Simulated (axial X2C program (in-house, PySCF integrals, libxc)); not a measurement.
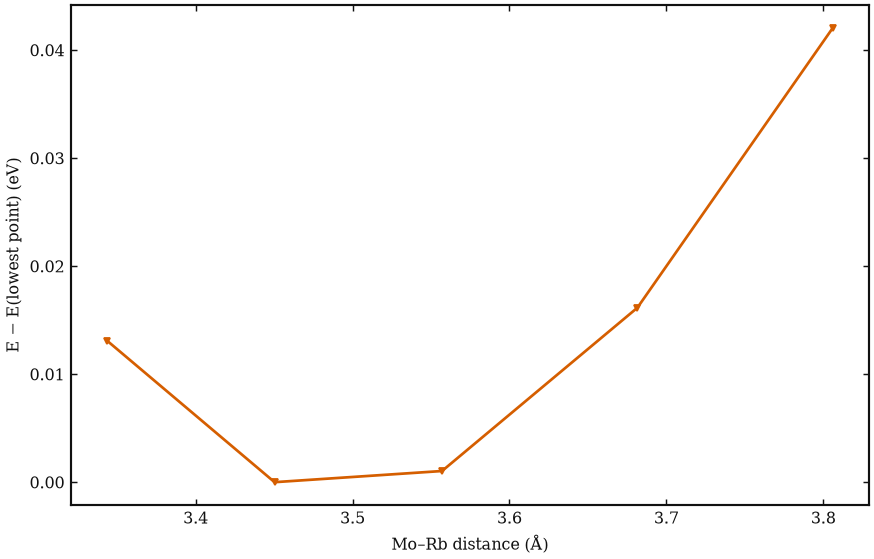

Figure 1. Energy at 5 bond lengths, for one set of occupations held fixed; the line joins the points. A polynomial of degree 3 through 5 points gives rₑ = 3.493 Å, ωₑ = 81.99 cm⁻¹ and Bₑ = 0.03039 cm⁻¹. The minimum lies 0.74 eV below Mo + Rb, each computed as one determinant at the same level.

**Run report: MoRb, relativistic diatomic calculation**

System: MoRb, single determinant with M_S = 5/2 and |Λ| = 0.
Method: PW91, spin-free X2C-1e, Mo dyall-cv3z, Rb dyall-cv3z (cores contracted) (axial X2C program (in-house, PySCF integrals, libxc)).

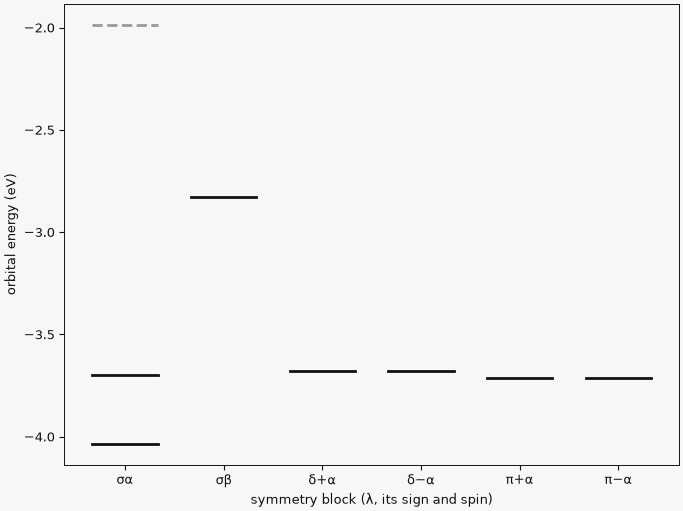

Figure 2. Orbital energies near the frontier at 3.56 Å, filled (solid) and empty (dashed); a label such as π−α means λ = −1 and α spin. The highest filled orbital (σβ; 50 % Rb s, 38 % Mo s) lies at −2.83 eV, the lowest empty one (σα; 55 % Rb s, 26 % Mo p) at −1.99 eV.

These pictures come from the run below.

The input:
```
{"zs": [42, 37], "q": 0, "bas": ["dyall-cv3z", "dyall-cv3z"], "levels": ["PBE0", "HF", "PW91"], "cc": true, "r0": 3.48, "thr": -1.0, "nmax": 90, "npts": 10, "nst": 2, "ntry": 6}
```

The line is the task of a batch: nuclear charges, charge, bases, the levels to run, a first guess of the distance and further settings. This report covers PW91 without spin-orbit coupling. The log is that of the reference distance 3.557 Å.

Launched within a batch (the task file carries these settings):
```bash
python <driver script> task.json out
```

Output:
```
spin-free X2C-1e  PW91
basis functions 282  fitting functions 1356  grid points 5806
iter        total energy     max residual
   1      -7029.999170276     1.11e-01
   2      -7030.004388012     4.93e-03
   3      -7030.002561683     1.08e-02
   4      -7030.004848873     6.81e-04
   5      -7030.004851355     6.93e-04
   6      -7030.004865994     3.05e-04
   7      -7030.004868309     2.91e-05
   8      -7030.004868376     2.42e-05
   9      -7030.004868406     4.42e-06
  10      -7030.004868407     1.92e-06
converged
one-electron -10181.27762385  Coulomb 3147.11177223  exact exchange 0.00000000  xc functional -227.02861076  nuclear repulsion 231.18959398
```

The points of the curve:

| R (Å) | E (hartree) | dipole (D; origin at the first atom, positive when the second is positive) | highest filled (eV) | lowest empty (eV) |
| --- | --- | --- | --- | --- |
| 3.344 | −7030.004425 | 5.20 | −2.84 | −1.93 |
| 3.450 | −7030.004906 | 5.30 | −2.83 | −1.96 |
| 3.557 | −7030.004868 | 5.40 | −2.83 | −1.99 |
| 3.682 | −7030.004313 | 5.50 | −2.82 | −2.02 |
| 3.806 | −7030.003361 | 5.58 | −2.81 | −2.05 |

Summary:

- outcome: converged
- bond length rₑ: 3.493 Å
- ωₑ: 81.99 cm⁻¹
- energy at the minimum: −7030.00495 hartree
- depth below the fragments: 0.74 eV
- largest ⟨S²⟩ along the curve: 9.03
- hardware: 1 thread of Arm Neoverse N1, 98 GiB of memory available, shared host
- wall time: 4.8 s
- peak memory: 1.1 GiB

Notes:

Caveats: 5 of the 10 points asked for were kept.
